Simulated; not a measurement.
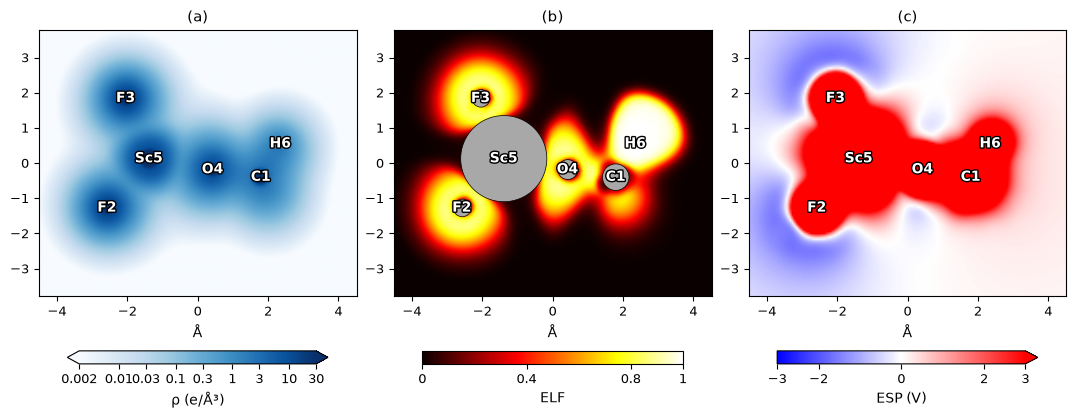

CH$_{3}$F$_{2}$OSc. (a) electron density; (b) electron localisation function; (c) molecular electrostatic potential on the plane of atoms F2, Sc5 and O4. Grey discs cover the atomic cores in the ELF map.

Geometry: PBE0-D4/def2-SVP.

Computed with an electronic-structure code, isolated molecule in a Gaussian basis; Kohn-Sham density functional theory, functional PBE0.

Input

```
crystal:
  periodic: [false, false, false]
  atoms:
    - {symbol: C, position_ang: [-0.915952, -0.533859, 0.976235]}
    - {symbol: F, position_ang: [0.927859, -0.051761, -3.044407]}
    - {symbol: F, position_ang: [1.935446, 2.191445, -1.059266]}
    - {symbol: O, position_ang: [-0.137761, -0.009273, -0.037415]}
    - {symbol: Sc, position_ang: [0.906914, 0.708756, -1.377354]}
    - {symbol: H, position_ang: [-0.871362, 0.088463, 1.889128]}
    - {symbol: H, position_ang: [-1.976440, -0.606433, 0.672379]}
    - {symbol: H, position_ang: [-0.583972, -1.552092, 1.250471]}
basis:
  gaussian: {orbitals: def2-TZVPD}
output: {forces: true, orbitals: {seedname: orbitals}}
hamiltonian: {xc: {name: PBE0}}
```

Run with:

```sh
dft run input.yaml --threads 2 --pin off --max-ram 5220MiB --events-out events.jsonl --progress --plain --runs-dir runs
```

Read the bonding off the picture.

Answer.
- The plane passes through C, F, O, Sc and H nuclei.
- C–O (1.38 Å): ρ at the midpoint is about 2.2 e/Å³, with its minimum of 1.8 e/Å³ about 0.5 Å from C; the ELF peaks at about 0.85 between the atoms; a polar covalent bond.
- Sc–F (1.83 Å): ρ at the midpoint is about 0.88 e/Å³; the ELF peaks at about 0.85 in the valence shell of F, 0.5 Å from its nucleus, and drops to about 0.20 between the two atoms.
- Sc–O (1.84 Å): the density is about 0.83 e/Å³ at the midpoint; the ELF peaks at about 0.80 in the valence shell of O, 0.5 Å from its nucleus, and drops to about 0.15 between the two atoms.
- C–H (1.11 Å): the density is about 2 e/Å³ at the midpoint; the ELF climbs to about 1 towards the hydrogen, as it does in any bond to H (a covalent bond by its length).
- Outside the dense part of the molecule the potential is most negative (−1.6 V) near F3.

Run time: the run behind this (8 atoms in its input) took 5.4 s on 2 threads of Intel Xeon 6975P-C (Granite Rapids). The host was shared, and the program was a development build.
